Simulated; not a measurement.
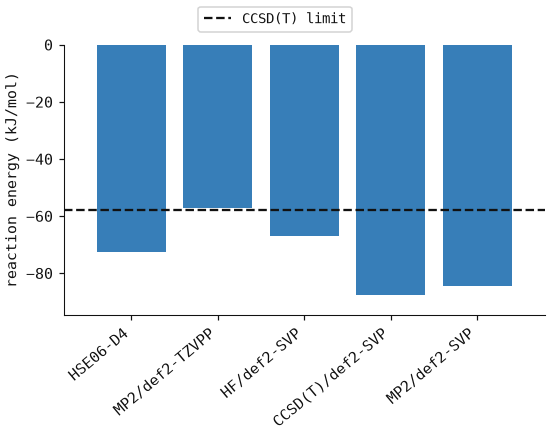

Electronic reaction energy of GaBH₄O ([BH2][GaH][OH]) + CH₅FOSi (CO[SiH2]F) → GaSiH₄OF ([OH][GaH][SiH2]F) + CH₅BO (BOC) (SMILES in brackets) at several levels (functionals in def2-TZVPP unless a basis is named), isolated molecules at PBE0-D4 triple-zeta geometries, minima by their frequencies, no zero-point or thermal terms. The line is frozen-core CCSD(T) at the basis limit (MP2 extrapolated from triple and quadruple zeta, plus CCSD(T) less MP2 in a smaller set). The distance of MP2/def2-TZVPP, HF/def2-SVP, CCSD(T)/def2-SVP and MP2/def2-SVP to the limit includes basis error.

### What range do the values span, the line included?

From −87.8 kJ/mol (CCSD(T)/def2-SVP) to −57.0 kJ/mol (MP2/def2-TZVPP).

### What do zero-point energy and temperature add?

Zero-point change 4.5 kJ/mol; at 298.15 K and 1 bar the CCSD(T) limit plus thermal terms gives an enthalpy of reaction of −54.0 and a free energy of −52.4 kJ/mol (harmonic PBE0-D4 modes, ideal gas).

Note: no scalar relativity up to krypton; outer-core shells are correlated without core-valence functions, which makes the correlated values less sure; one conformer of each flexible molecule.
